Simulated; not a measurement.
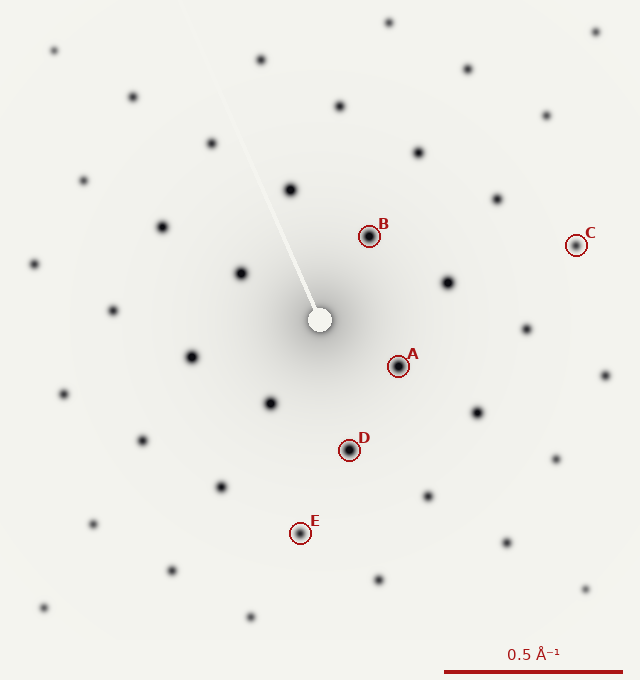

Computed electron diffraction pattern, 200 kV, single scattering only, B = 0.3 Å². The zone axis points towards the electron source and the pattern is seen from the source side.

Crystal: FrO, space group Immm (No. 71), a = 4.356 Å, b = 6.701 Å, c = 7.753 Å. Structure: coordinates from a relaxation at fixed volume with the program, DFT PBEsol, scalar-relativistic, plane waves, PAW; the starting structure was generated, so it need not be a known form of this composition.

Spot A is indexed 0 0 -2 and spot B -1 1 0.

Question: Index the other marked spots.

Answer: C = 2A + 2B = -2 2 -4 (d = 1.329 Å). D = A − B = 1 -1 -2 (d = 2.658 Å). E = A − 2B = 2 -2 -2 (d = 1.652 Å).

Question: Find the zone axis.

Answer: The cross product of A and B is parallel to [110]; every spot obeys hu + kv + lw = 0.

Run time: the PBEsol fixed-volume relaxation behind this (4 atoms in its input) took 39 s (wall time) on 4 threads (processor not recorded). The program was a development build.
